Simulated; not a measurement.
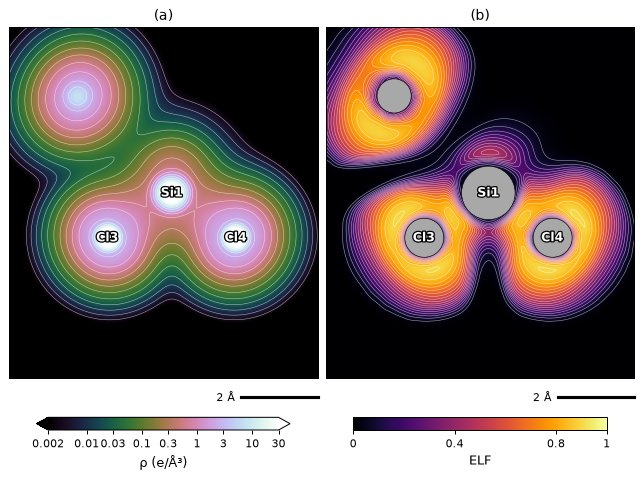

*Cl$_{2}$H$_{2}$Si···HBr. (a) electron density; (b) electron localisation function on the plane of atoms Cl3, Si1 and Cl4. Grey discs cover the atomic cores in the ELF map.*

All numbers below come from an electronic-structure code, RKS LDA/def2-SVP.

Input file:

```
crystal:
  periodic: [false, false, false]
  atoms:
    - { symbol: Si, position_ang: [-0.396649, -0.701981, 0.106223] }
    - { symbol: H, position_ang: [-0.616786, 0.706799, 0.384325] }
    - { symbol: Cl, position_ang: [-1.49348, -1.206249, -1.54767] }
    - { symbol: Cl, position_ang: [-1.120635, -1.770987, 1.696568] }
    - { symbol: H, position_ang: [1.025701, -1.093254, -0.120341] }
    - { symbol: H, position_ang: [0.59978, 2.130943, -0.044176] }
    - { symbol: Br, position_ang: [2.002069, 1.934827, -0.474929] }
basis:
  gaussian: { orbitals: def2-SVP }
hamiltonian:
  xc: lda
relax:
  f_tol: 0.03
  max_steps: 50
output:
  orbitals: {}
```

Launched as:

```sh
dft run input.yaml --threads 2 --pin off --max-ram 3072MiB --backend cpu --events-out ev --progress --plain --runs-dir out
```

The fields are those of the run's last geometry, not of the input's.

Describe what can be read from this map.

Answer.
- The plane passes through Si and Cl nuclei.
- Si–Cl (2.04 Å): ρ is about 0.88 e/Å³ halfway; the ELF peaks at about 0.90 between the atoms, as expected for a shared but strongly polarised pair.
- The ELF also peaks beside Cl3, Cl4 and Br7, away from the bonds: lone-pair regions.

Timing: the LDA/def2-SVP relaxation behind this (7 atoms in its input) took 15 s of wall time on 2 threads of Intel Xeon Platinum 8488C (Sapphire Rapids), with a peak memory of 0.15 GiB. The host was shared, so the time is rough. The program was a development build.
